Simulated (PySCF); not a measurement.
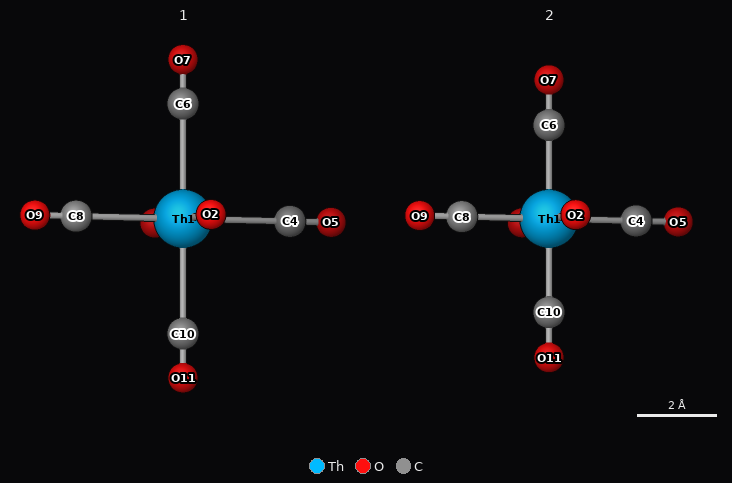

Two geometries of ThC4O6, drawn at one scale. One is the start of a relaxation, the other its converged end. The picture is a ball-and-stick view, seen from a free direction.

These are results of RKS PBE0, Th Stuttgart RSC 1997 with ECP60, O def2-SVP, C def2-SVP; non-relativistic Hamiltonian with scalar-relativistic core potentials; density fitting in PySCF, not measurements. Set-up: symmetry kept (D4h).

Question: Which of the two is the end point?

Answer: Structure 1 is the relaxed one. The energy falls by 3.213 eV in 8 geometry steps. Largest force component: 6.2 eV/Å at the start, 0.0012 eV/Å at the end. The largest moves after the best rigid fit, 0.54 Å, are those of C atoms. Largest moves by element: C 0.54 Å, O 0.52 Å. Th stays in place. Near-neighbour distances that change, for instance: C–Th 2.379 → 2.919 Å, O–Th 1.825 → 1.917 Å, C–O 1.150 → 1.125 Å.

The PySCF run behind this (11 atoms in its input) took 3.9 min (wall time) on 4 threads of Arm Neoverse N1. The host was shared with other jobs.
